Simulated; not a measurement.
# How bonds meet in 74P₂O₅–13Na₂O–13CaO (mol %) glass

A 74P₂O₅–13Na₂O–13CaO (mol %) glass at 2.45 g/cm³. The cell comes from a melt at 4000 K, run with the pair potential of Pedone and co-workers (2006) and cooled to 300 K at 500 K/ps. After that the atoms were relaxed with revPBE in the fixed cell. At this density revPBE finds a pressure of 1.9 GPa: the cell would rather grow.

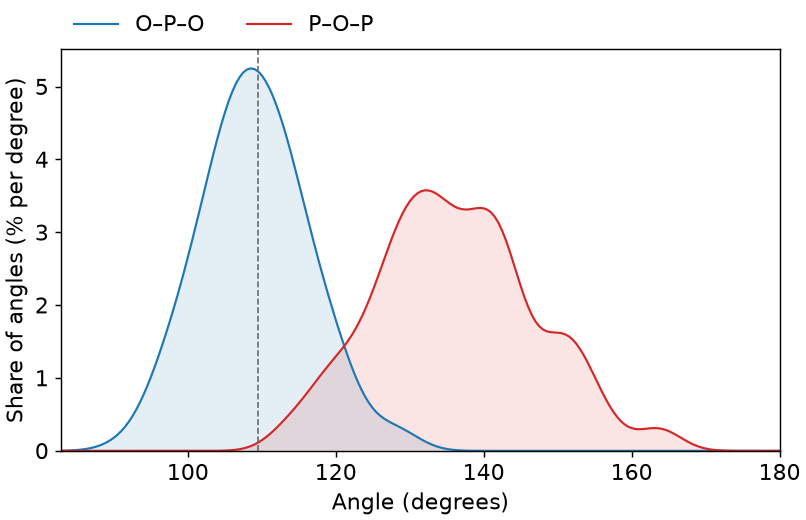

The O–P–O angles average 109.1° with a standard deviation of 7.1°; every P atom has four neighbours, and a regular tetrahedron has 109.5° (dashed). The P–O–P angles average 136.3° with a standard deviation of 10.7°. The order is thus within the units; the joints between them vary far more. The curves are smoothed by 3°.

Unless a measurement is named, the values are calculated.

The run (relaxation of atoms, revPBE, Na6Ca3P34O91, 134 atoms, k-mesh 1×1×1, cutoff 420 eV) took 40 min on 4 threads of Arm Neoverse V2, shared host.
